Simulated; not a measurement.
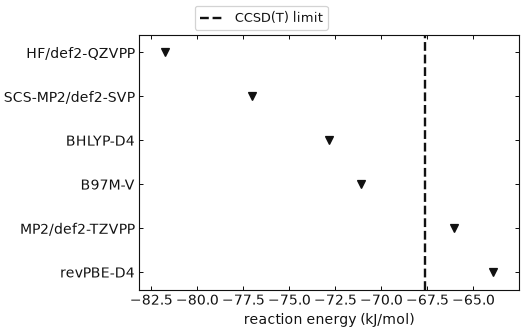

Electronic reaction energy of HfHSClF₂ ([F][Hf]([F])([SH])[Cl]) + HCl (Cl) → HfCl₂F₂ ([F][Hf]([F])([Cl])[Cl]) + H₂S (S) (SMILES in brackets) at several levels (functionals in def2-TZVPP unless a basis is named), isolated molecules at PBE0-D4 triple-zeta geometries, minima by their frequencies, no zero-point or thermal terms. The line is frozen-core CCSD(T) at the basis limit (MP2 extrapolated from triple and quadruple zeta, plus CCSD(T) less MP2 in a smaller set). The distance of SCS-MP2/def2-SVP and MP2/def2-TZVPP to the limit includes basis error. Core potentials past Kr.

What do zero-point energy and temperature add?

Zero-point change 2.6 kJ/mol; at 298.15 K and 1 bar the CCSD(T) limit plus thermal terms gives an enthalpy of reaction of −66.4 and a free energy of −64.6 kJ/mol (harmonic PBE0-D4 modes, ideal gas).

Give the values.

```csv
level,kJ/mol,less CCSD(T) limit
HF/def2-QZVPP,−81.7,−14.1
SCS-MP2/def2-SVP,−77.0,−9.4
BHLYP-D4,−72.9,−5.3
B97M-V,−71.1,−3.5
MP2/def2-TZVPP,−66.1,1.5
revPBE-D4,−64.0,3.7
CCSD(T) limit,−67.6,0.0
```

Known limits of this run: outer-core shells are correlated without core-valence functions, which makes the correlated values less sure; spin-orbit coupling is left out, and with Hf it can shift these values.
